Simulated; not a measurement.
Molecular dynamics of BNH5F (part 1 of 5)

The run: molecular dynamics of BNH5F. Method and program: RKS revPBE/def2-SVP.

It belongs to a series of runs on one base structure; here: dynamics from the highest image of the converged band. Figures and captions count atoms from 1; the log counts them from 0 in places.

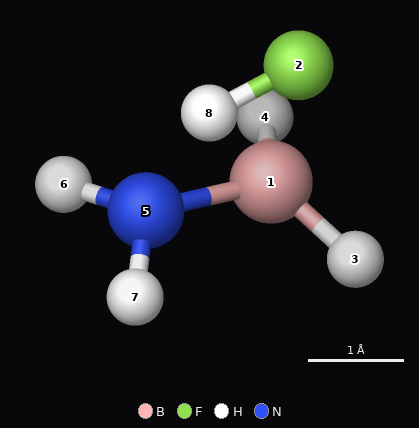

Fig. 1: The input geometry (ball-and-stick view, seen at a tilt; atoms are numbered from 1 in the order of the input).

## Key numbers

- outcome: finished
- mean temperature over the second half: 517 K
- trajectory: 200 steps, 100 fs
- ensemble: nve
- temperature in the input: 300.0 K
- time step: 0.5 fs
- potential energy (last step): −4959.8021 eV
- mean-field energy (last step): −4959.8021 eV
- largest force (length of the vector) (last step): 1.986 eV/Å
- hardware: 1 thread of Arm Neoverse V1, 24 GiB of memory available, shared host
- wall time: 4.6 min
- peak memory: 0.11 GiB

## Remarks

So short a trajectory is not equilibrated.

## Input
```yaml
crystal:
  periodic: [false, false, false]
  atoms:
    - { symbol: B, position_ang: [0.034562, -0.393171, -0.024855] }
    - { symbol: F, position_ang: [-0.307839, 0.273003, 1.65597] }
    - { symbol: H, position_ang: [1.079649, 0.144118, -0.335244] }
    - { symbol: H, position_ang: [-0.999193, -0.182784, -0.628487] }
    - { symbol: "N", position_ang: [0.153922, -1.752184, 0.636071] }
    - { symbol: H, position_ang: [-0.570019, -2.450111, 0.441985] }
    - { symbol: H, position_ang: [1.077653, -2.192532, 0.677453] }
    - { symbol: H, position_ang: [-0.145135, -0.785836, 1.675109] }
basis:
  gaussian: { orbitals: def2-SVP }
hamiltonian:
  xc: revpbe
md:
  timestep: 0.5
  n_steps: 200
  ensemble: nve
  temperature: 300.0
  initial_velocities: maxwell_boltzmann
  seed: 10974
```

Launch command:
```bash
dft run input.yaml --threads 1 --pin off --max-ram 2048MiB --backend cpu --events-out ev --progress --plain --runs-dir out
```

## What the program printed
```
Engine: dft, aarch64-unknown-linux-gnu
Functional definition: revPBE
  parameter kappa = 1.245
  parameter beta = 0.06672455060314922
  exchange = pbe_x(kappa = kappa, mu = beta*pi^2/3)
  correlation = pbe_c(beta = beta)
764 factors; their error is unknown
mean field evaluation 1: about -4953.9410 eV, gradient 5.3e1 eV
mean field evaluation 2: about -4943.6789 eV, gradient 8.3e1 eV
mean field evaluation 4: about -4959.6778 eV, gradient 6.3e0 eV
mean field evaluation 8: about -4959.7013 eV, gradient 1.8e-1 eV
mean field -4959.70140767 eV, -182.2656649254 hartree, gradient 4.2e-5 eV, S^2 0.000000; 0 other end points of the search recorded, 0 dependent functions left out
the calculation of the forces begins
reference -4959.70144344 eV, -182.2656662399 hartree; 13, 13 occupied and 54, 54 virtual orbitals, 764 factors
md step     0: t =     0.00 fs  T =   300.0 K  F+E_penalty+E_count = -4959.70140767 eV  E_kin = 0.232668 eV  conserved = -4959.46873967 eV  (25 SCF iters)
these checks for a lower state are left out or cut short: starts, cluster_reference, orbital_swaps, neighbouring_geometries, increment
764 factors; their error is unknown
mean field evaluation 16: about -4959.7323 eV, gradient 9.2e-1 eV
mean field -4959.69696239 eV, -182.2655015644 hartree, gradient 9.1e-6 eV, S^2 0.000000; 0 other end points of the search recorded, 0 dependent functions left out
the calculation of the forces begins
reference -4959.69699803 eV, -182.2655028744 hartree; 13, 13 occupied and 54, 54 virtual orbitals, 764 factors
md step     1: t =     0.50 fs  T =   294.4 K  F+E_penalty+E_count = -4959.69696239 eV  E_kin = 0.228294 eV  conserved = -4959.46866887 eV  (30 SCF iters)
[... from here on the SCF iterations and repeated set-up lines of each step are left out, up to the last step ...]
md step     2: t =     1.00 fs  T =   279.0 K  F+E_penalty+E_count = -4959.68481351 eV  E_kin = 0.216346 eV  conserved = -4959.46846742 eV  (31 SCF iters)
md step     3: t =     1.50 fs  T =   257.7 K  F+E_penalty+E_count = -4959.66808885 eV  E_kin = 0.199881 eV  conserved = -4959.46820774 eV  (30 SCF iters)
md step     4: t =     2.00 fs  T =   235.7 K  F+E_penalty+E_count = -4959.65078504 eV  E_kin = 0.182787 eV  conserved = -4959.46799809 eV  (30 SCF iters)
md step     5: t =     2.50 fs  T =   216.9 K  F+E_penalty+E_count = -4959.63612322 eV  E_kin = 0.168200 eV  conserved = -4959.46792333 eV  (31 SCF iters)
md step     6: t =     3.00 fs  T =   202.8 K  F+E_penalty+E_count = -4959.62527058 eV  E_kin = 0.157277 eV  conserved = -4959.46799401 eV  (31 SCF iters)
md step     7: t =     3.50 fs  T =   192.2 K  F+E_penalty+E_count = -4959.61717164 eV  E_kin = 0.149026 eV  conserved = -4959.46814602 eV  (31 SCF iters)
md step     8: t =     4.00 fs  T =   182.1 K  F+E_penalty+E_count = -4959.60950624 eV  E_kin = 0.141220 eV  conserved = -4959.46828647 eV  (31 SCF iters)
md step     9: t =     4.50 fs  T =   169.9 K  F+E_penalty+E_count = -4959.60009576 eV  E_kin = 0.131748 eV  conserved = -4959.46834764 eV  (31 SCF iters)
md step    10: t =     5.00 fs  T =   154.3 K  F+E_penalty+E_count = -4959.58795770 eV  E_kin = 0.119646 eV  conserved = -4959.46831130 eV  (31 SCF iters)
md step    11: t =     5.50 fs  T =   135.9 K  F+E_penalty+E_count = -4959.57361946 eV  E_kin = 0.105418 eV  conserved = -4959.46820103 eV  (31 SCF iters)
md step    12: t =     6.00 fs  T =   117.0 K  F+E_penalty+E_count = -4959.55877734 eV  E_kin = 0.090716 eV  conserved = -4959.46806099 eV  (31 SCF iters)
md step    13: t =     6.50 fs  T =   100.2 K  F+E_penalty+E_count = -4959.54561404 eV  E_kin = 0.077677 eV  conserved = -4959.46793658 eV  (31 SCF iters)
md step    14: t =     7.00 fs  T =    88.0 K  F+E_penalty+E_count = -4959.53607799 eV  E_kin = 0.068215 eV  conserved = -4959.46786288 eV  (31 SCF iters)
md step    15: t =     7.50 fs  T =    81.8 K  F+E_penalty+E_count = -4959.53132124 eV  E_kin = 0.063463 eV  conserved = -4959.46785858 eV  (31 SCF iters)
md step    16: t =     8.00 fs  T =    81.8 K  F+E_penalty+E_count = -4959.53140257 eV  E_kin = 0.063480 eV  conserved = -4959.46792304 eV  (26 SCF iters)
md step    17: t =     8.50 fs  T =    86.7 K  F+E_penalty+E_count = -4959.53530885 eV  E_kin = 0.067274 eV  conserved = -4959.46803437 eV  (31 SCF iters)
md step    18: t =     9.00 fs  T =    94.3 K  F+E_penalty+E_count = -4959.54131271 eV  E_kin = 0.073160 eV  conserved = -4959.46815259 eV  (31 SCF iters)
md step    19: t =     9.50 fs  T =   102.4 K  F+E_penalty+E_count = -4959.54761306 eV  E_kin = 0.079384 eV  conserved = -4959.46822929 eV  (31 SCF iters)
md step    20: t =    10.00 fs  T =   109.4 K  F+E_penalty+E_count = -4959.55308378 eV  E_kin = 0.084855 eV  conserved = -4959.46822883 eV  (31 SCF iters)
md step    21: t =    10.50 fs  T =   115.6 K  F+E_penalty+E_count = -4959.55779913 eV  E_kin = 0.089645 eV  conserved = -4959.46815389 eV  (30 SCF iters)
md step    22: t =    11.00 fs  T =   122.4 K  F+E_penalty+E_count = -4959.56295725 eV  E_kin = 0.094900 eV  conserved = -4959.46805743 eV  (30 SCF iters)
md step    23: t =    11.50 fs  T =   131.6 K  F+E_penalty+E_count = -4959.57005402 eV  E_kin = 0.102035 eV  conserved = -4959.46801929 eV  (30 SCF iters)
md step    24: t =    12.00 fs  T =   143.9 K  F+E_penalty+E_count = -4959.57967679 eV  E_kin = 0.111584 eV  conserved = -4959.46809286 eV  (29 SCF iters)
md step    25: t =    12.50 fs  T =   157.9 K  F+E_penalty+E_count = -4959.59071652 eV  E_kin = 0.122457 eV  conserved = -4959.46825958 eV  (29 SCF iters)
md step    26: t =    13.00 fs  T =   170.5 K  F+E_penalty+E_count = -4959.60065240 eV  E_kin = 0.132217 eV  conserved = -4959.46843521 eV  (30 SCF iters)
md step    27: t =    13.50 fs  T =   178.3 K  F+E_penalty+E_count = -4959.60681571 eV  E_kin = 0.138292 eV  conserved = -4959.46852403 eV  (31 SCF iters)
md step    28: t =    14.00 fs  T =   179.7 K  F+E_penalty+E_count = -4959.60783653 eV  E_kin = 0.139360 eV  conserved = -4959.46847658 eV  (29 SCF iters)
md step    29: t =    14.50 fs  T =   175.5 K  F+E_penalty+E_count = -4959.60441398 eV  E_kin = 0.136103 eV  conserved = -4959.46831086 eV  (29 SCF iters)
md step    30: t =    15.00 fs  T =   168.9 K  F+E_penalty+E_count = -4959.59906834 eV  E_kin = 0.130974 eV  conserved = -4959.46809464 eV  (29 SCF iters)
md step    31: t =    15.50 fs  T =   164.0 K  F+E_penalty+E_count = -4959.59511702 eV  E_kin = 0.127207 eV  conserved = -4959.46791024 eV  (29 SCF iters)
md step    32: t =    16.00 fs  T =   164.5 K  F+E_penalty+E_count = -4959.59540444 eV  E_kin = 0.127582 eV  conserved = -4959.46782250 eV  (28 SCF iters)
md step    33: t =    16.50 fs  T =   172.0 K  F+E_penalty+E_count = -4959.60128831 eV  E_kin = 0.133429 eV  conserved = -4959.46785907 eV  (29 SCF iters)
md step    34: t =    17.00 fs  T =   185.9 K  F+E_penalty+E_count = -4959.61219269 eV  E_kin = 0.144186 eV  conserved = -4959.46800712 eV  (25 SCF iters)
md step    35: t =    17.50 fs  T =   203.2 K  F+E_penalty+E_count = -4959.62580141 eV  E_kin = 0.157581 eV  conserved = -4959.46822044 eV  (28 SCF iters)
md step    36: t =    18.00 fs  T =   219.6 K  F+E_penalty+E_count = -4959.63878435 eV  E_kin = 0.170351 eV  conserved = -4959.46843318 eV  (29 SCF iters)
md step    37: t =    18.50 fs  T =   231.1 K  F+E_penalty+E_count = -4959.64784108 eV  E_kin = 0.179265 eV  conserved = -4959.46857597 eV  (28 SCF iters)
md step    38: t =    19.00 fs  T =   234.9 K  F+E_penalty+E_count = -4959.65079726 eV  E_kin = 0.182203 eV  conserved = -4959.46859435 eV  (29 SCF iters)
md step    39: t =    19.50 fs  T =   230.8 K  F+E_penalty+E_count = -4959.64744655 eV  E_kin = 0.178976 eV  conserved = -4959.46847101 eV  (28 SCF iters)
md step    40: t =    20.00 fs  T =   221.2 K  F+E_penalty+E_count = -4959.63978940 eV  E_kin = 0.171545 eV  conserved = -4959.46824447 eV  (28 SCF iters)
md step    41: t =    20.50 fs  T =   210.7 K  F+E_penalty+E_count = -4959.63139982 eV  E_kin = 0.163393 eV  conserved = -4959.46800652 eV  (28 SCF iters)
md step    42: t =    21.00 fs  T =   203.9 K  F+E_penalty+E_count = -4959.62599301 eV  E_kin = 0.158129 eV  conserved = -4959.46786413 eV  (29 SCF iters)
md step    43: t =    21.50 fs  T =   203.6 K  F+E_penalty+E_count = -4959.62579393 eV  E_kin = 0.157915 eV  conserved = -4959.46787915 eV  (29 SCF iters)
md step    44: t =    22.00 fs  T =   209.6 K  F+E_penalty+E_count = -4959.63059858 eV  E_kin = 0.162567 eV  conserved = -4959.46803184 eV  (30 SCF iters)
md step    45: t =    22.50 fs  T =   219.0 K  F+E_penalty+E_count = -4959.63806729 eV  E_kin = 0.169829 eV  conserved = -4959.46823820 eV  (28 SCF iters)
md step    46: t =    23.00 fs  T =   227.7 K  F+E_penalty+E_count = -4959.64499823 eV  E_kin = 0.176594 eV  conserved = -4959.46840444 eV  (29 SCF iters)
md step    47: t =    23.50 fs  T =   232.5 K  F+E_penalty+E_count = -4959.64878186 eV  E_kin = 0.180310 eV  conserved = -4959.46847226 eV  (29 SCF iters)
md step    48: t =    24.00 fs  T =   232.0 K  F+E_penalty+E_count = -4959.64833968 eV  E_kin = 0.179909 eV  conserved = -4959.46843093 eV  (30 SCF iters)
md step    49: t =    24.50 fs  T =   227.0 K  F+E_penalty+E_count = -4959.64432656 eV  E_kin = 0.176020 eV  conserved = -4959.46830621 eV  (29 SCF iters)
md step    50: t =    25.00 fs  T =   220.0 K  F+E_penalty+E_count = -4959.63873522 eV  E_kin = 0.170589 eV  conserved = -4959.46814578 eV  (29 SCF iters)
md step    51: t =    25.50 fs  T =   214.2 K  F+E_penalty+E_count = -4959.63412631 eV  E_kin = 0.166118 eV  conserved = -4959.46800824 eV  (29 SCF iters)
md step    52: t =    26.00 fs  T =   212.4 K  F+E_penalty+E_count = -4959.63268916 eV  E_kin = 0.164742 eV  conserved = -4959.46794726 eV  (26 SCF iters)
md step    53: t =    26.50 fs  T =   215.9 K  F+E_penalty+E_count = -4959.63539925 eV  E_kin = 0.167410 eV  conserved = -4959.46798936 eV  (29 SCF iters)
md step    54: t =    27.00 fs  T =   223.7 K  F+E_penalty+E_count = -4959.64161488 eV  E_kin = 0.173498 eV  conserved = -4959.46811692 eV  (29 SCF iters)
md step    55: t =    27.50 fs  T =   233.5 K  F+E_penalty+E_count = -4959.64936035 eV  E_kin = 0.181088 eV  conserved = -4959.46827190 eV  (30 SCF iters)
md step    56: t =    28.00 fs  T =   242.2 K  F+E_penalty+E_count = -4959.65623054 eV  E_kin = 0.187849 eV  conserved = -4959.46838124 eV  (30 SCF iters)
md step    57: t =    28.50 fs  T =   247.7 K  F+E_penalty+E_count = -4959.66052341 eV  E_kin = 0.192133 eV  conserved = -4959.46839066 eV  (29 SCF iters)
md step    58: t =    29.00 fs  T =   249.9 K  F+E_penalty+E_count = -4959.66207925 eV  E_kin = 0.193788 eV  conserved = -4959.46829091 eV  (29 SCF iters)
md step    59: t =    29.50 fs  T =   250.5 K  F+E_penalty+E_count = -4959.66241618 eV  E_kin = 0.194289 eV  conserved = -4959.46812724 eV  (28 SCF iters)
md step    60: t =    30.00 fs  T =   252.8 K  F+E_penalty+E_count = -4959.66402597 eV  E_kin = 0.196043 eV  conserved = -4959.46798345 eV  (28 SCF iters)
md step    61: t =    30.50 fs  T =   259.4 K  F+E_penalty+E_count = -4959.66908985 eV  E_kin = 0.201150 eV  conserved = -4959.46793995 eV  (29 SCF iters)
md step    62: t =    31.00 fs  T =   271.1 K  F+E_penalty+E_count = -4959.67825712 eV  E_kin = 0.210231 eV  conserved = -4959.46802614 eV  (29 SCF iters)
md step    63: t =    31.50 fs  T =   286.2 K  F+E_penalty+E_count = -4959.69019637 eV  E_kin = 0.221995 eV  conserved = -4959.46820183 eV  (29 SCF iters)
md step    64: t =    32.00 fs  T =   301.5 K  F+E_penalty+E_count = -4959.70219071 eV  E_kin = 0.233806 eV  conserved = -4959.46838457 eV  (29 SCF iters)
md step    65: t =    32.50 fs  T =   313.2 K  F+E_penalty+E_count = -4959.71138393 eV  E_kin = 0.242886 eV  conserved = -4959.46849799 eV  (30 SCF iters)
md step    66: t =    33.00 fs  T =   319.1 K  F+E_penalty+E_count = -4959.71595882 eV  E_kin = 0.247453 eV  conserved = -4959.46850549 eV  (30 SCF iters)
md step    67: t =    33.50 fs  T =   318.9 K  F+E_penalty+E_count = -4959.71573663 eV  E_kin = 0.247325 eV  conserved = -4959.46841198 eV  (30 SCF iters)
md step    68: t =    34.00 fs  T =   314.5 K  F+E_penalty+E_count = -4959.71213064 eV  E_kin = 0.243881 eV  conserved = -4959.46824975 eV  (30 SCF iters)
md step    69: t =    34.50 fs  T =   308.9 K  F+E_penalty+E_count = -4959.70765071 eV  E_kin = 0.239586 eV  conserved = -4959.46806478 eV  (30 SCF iters)
md step    70: t =    35.00 fs  T =   305.9 K  F+E_penalty+E_count = -4959.70516579 eV  E_kin = 0.237255 eV  conserved = -4959.46791046 eV  (26 SCF iters)
md step    71: t =    35.50 fs  T =   308.4 K  F+E_penalty+E_count = -4959.70705235 eV  E_kin = 0.239214 eV  conserved = -4959.46783874 eV  (29 SCF iters)
md step    72: t =    36.00 fs  T =   317.8 K  F+E_penalty+E_count = -4959.71438845 eV  E_kin = 0.246506 eV  conserved = -4959.46788224 eV  (29 SCF iters)
md step    73: t =    36.50 fs  T =   333.2 K  F+E_penalty+E_count = -4959.72647321 eV  E_kin = 0.258440 eV  conserved = -4959.46803320 eV  (30 SCF iters)
md step    74: t =    37.00 fs  T =   351.7 K  F+E_penalty+E_count = -4959.74097608 eV  E_kin = 0.272739 eV  conserved = -4959.46823663 eV  (30 SCF iters)
md step    75: t =    37.50 fs  T =   369.3 K  F+E_penalty+E_count = -4959.75479910 eV  E_kin = 0.286390 eV  conserved = -4959.46840932 eV  (30 SCF iters)
md step    76: t =    38.00 fs  T =   382.8 K  F+E_penalty+E_count = -4959.76535199 eV  E_kin = 0.296874 eV  conserved = -4959.46847798 eV  (30 SCF iters)
md step    77: t =    38.50 fs  T =   391.0 K  F+E_penalty+E_count = -4959.77165495 eV  E_kin = 0.303237 eV  conserved = -4959.46841813 eV  (30 SCF iters)
md step    78: t =    39.00 fs  T =   395.1 K  F+E_penalty+E_count = -4959.77469094 eV  E_kin = 0.306421 eV  conserved = -4959.46826998 eV  (29 SCF iters)
md step    79: t =    39.50 fs  T =   398.0 K  F+E_penalty+E_count = -4959.77677653 eV  E_kin = 0.308657 eV  conserved = -4959.46811911 eV  (30 SCF iters)
md step    80: t =    40.00 fs  T =   402.6 K  F+E_penalty+E_count = -4959.78026619 eV  E_kin = 0.312221 eV  conserved = -4959.46804502 eV  (30 SCF iters)
md step    81: t =    40.50 fs  T =   410.4 K  F+E_penalty+E_count = -4959.78635067 eV  E_kin = 0.318277 eV  conserved = -4959.46807365 eV  (30 SCF iters)
md step    82: t =    41.00 fs  T =   421.0 K  F+E_penalty+E_count = -4959.79465447 eV  E_kin = 0.326485 eV  conserved = -4959.46816920 eV  (29 SCF iters)
md step    83: t =    41.50 fs  T =   432.6 K  F+E_penalty+E_count = -4959.80375582 eV  E_kin = 0.335487 eV  conserved = -4959.46826926 eV  (29 SCF iters)
md step    84: t =    42.00 fs  T =   443.3 K  F+E_penalty+E_count = -4959.81211844 eV  E_kin = 0.343788 eV  conserved = -4959.46832999 eV  (29 SCF iters)
md step    85: t =    42.50 fs  T =   451.8 K  F+E_penalty+E_count = -4959.81877923 eV  E_kin = 0.350436 eV  conserved = -4959.46834316 eV  (30 SCF iters)
md step    86: t =    43.00 fs  T =   458.0 K  F+E_penalty+E_count = -4959.82351036 eV  E_kin = 0.355186 eV  conserved = -4959.46832425 eV  (29 SCF iters)
md step    87: t =    43.50 fs  T =   462.0 K  F+E_penalty+E_count = -4959.82661287 eV  E_kin = 0.358322 eV  conserved = -4959.46829039 eV  (30 SCF iters)
md step    88: t =    44.00 fs  T =   464.7 K  F+E_penalty+E_count = -4959.82865907 eV  E_kin = 0.360411 eV  conserved = -4959.46824842 eV  (26 SCF iters)
md step    89: t =    44.50 fs  T =   467.0 K  F+E_penalty+E_count = -4959.83036218 eV  E_kin = 0.362162 eV  conserved = -4959.46819979 eV  (29 SCF iters)
md step    90: t =    45.00 fs  T =   469.8 K  F+E_penalty+E_count = -4959.83251497 eV  E_kin = 0.364361 eV  conserved = -4959.46815381 eV  (29 SCF iters)
md step    91: t =    45.50 fs  T =   474.1 K  F+E_penalty+E_count = -4959.83581953 eV  E_kin = 0.367686 eV  conserved = -4959.46813398 eV  (29 SCF iters)
md step    92: t =    46.00 fs  T =   480.1 K  F+E_penalty+E_count = -4959.84053053 eV  E_kin = 0.372365 eV  conserved = -4959.46816595 eV  (29 SCF iters)
md step    93: t =    46.50 fs  T =   487.2 K  F+E_penalty+E_count = -4959.84609605 eV  E_kin = 0.377844 eV  conserved = -4959.46825183 eV  (29 SCF iters)
md step    94: t =    47.00 fs  T =   493.6 K  F+E_penalty+E_count = -4959.85116622 eV  E_kin = 0.382813 eV  conserved = -4959.46835273 eV  (29 SCF iters)
md step    95: t =    47.50 fs  T =   497.4 K  F+E_penalty+E_count = -4959.85420409 eV  E_kin = 0.385801 eV  conserved = -4959.46840306 eV  (29 SCF iters)
md step    96: t =    48.00 fs  T =   497.9 K  F+E_penalty+E_count = -4959.85447053 eV  E_kin = 0.386117 eV  conserved = -4959.46835377 eV  (29 SCF iters)
md step    97: t =    48.50 fs  T =   495.8 K  F+E_penalty+E_count = -4959.85273661 eV  E_kin = 0.384522 eV  conserved = -4959.46821487 eV  (30 SCF iters)
md step    98: t =    49.00 fs  T =   493.9 K  F+E_penalty+E_count = -4959.85111122 eV  E_kin = 0.383052 eV  conserved = -4959.46805873 eV  (30 SCF iters)
md step    99: t =    49.50 fs  T =   495.1 K  F+E_penalty+E_count = -4959.85194891 eV  E_kin = 0.383974 eV  conserved = -4959.46797524 eV  (30 SCF iters)
md step   100: t =    50.00 fs  T =   500.9 K  F+E_penalty+E_count = -4959.85650446 eV  E_kin = 0.388494 eV  conserved = -4959.46801084 eV  (30 SCF iters)
md step   101: t =    50.50 fs  T =   510.7 K  F+E_penalty+E_count = -4959.86422761 eV  E_kin = 0.396086 eV  conserved = -4959.46814151 eV  (30 SCF iters)
md step   102: t =    51.00 fs  T =   521.9 K  F+E_penalty+E_count = -4959.87310132 eV  E_kin = 0.404802 eV  conserved = -4959.46829894 eV  (30 SCF iters)
md step   103: t =    51.50 fs  T =   531.5 K  F+E_penalty+E_count = -4959.88066199 eV  E_kin = 0.412242 eV  conserved = -4959.46841963 eV  (30 SCF iters)
md step   104: t =    52.00 fs  T =   537.0 K  F+E_penalty+E_count = -4959.88498577 eV  E_kin = 0.416512 eV  conserved = -4959.46847419 eV  (30 SCF iters)
md step   105: t =    52.50 fs  T =   537.3 K  F+E_penalty+E_count = -4959.88518447 eV  E_kin = 0.416721 eV  conserved = -4959.46846371 eV  (30 SCF iters)
md step   106: t =    53.00 fs  T =   532.6 K  F+E_penalty+E_count = -4959.88143477 eV  E_kin = 0.413035 eV  conserved = -4959.46839961 eV  (25 SCF iters)
md step   107: t =    53.50 fs  T =   524.2 K  F+E_penalty+E_count = -4959.87481597 eV  E_kin = 0.406525 eV  conserved = -4959.46829132 eV  (29 SCF iters)
md step   108: t =    54.00 fs  T =   514.4 K  F+E_penalty+E_count = -4959.86713287 eV  E_kin = 0.398980 eV  conserved = -4959.46815282 eV  (30 SCF iters)
md step   109: t =    54.50 fs  T =   506.2 K  F+E_penalty+E_count = -4959.86064321 eV  E_kin = 0.392625 eV  conserved = -4959.46801781 eV  (30 SCF iters)
md step   110: t =    55.00 fs  T =   502.3 K  F+E_penalty+E_count = -4959.85749079 eV  E_kin = 0.389550 eV  conserved = -4959.46794111 eV  (29 SCF iters)
md step   111: t =    55.50 fs  T =   504.0 K  F+E_penalty+E_count = -4959.85885292 eV  E_kin = 0.390881 eV  conserved = -4959.46797166 eV  (30 SCF iters)
```
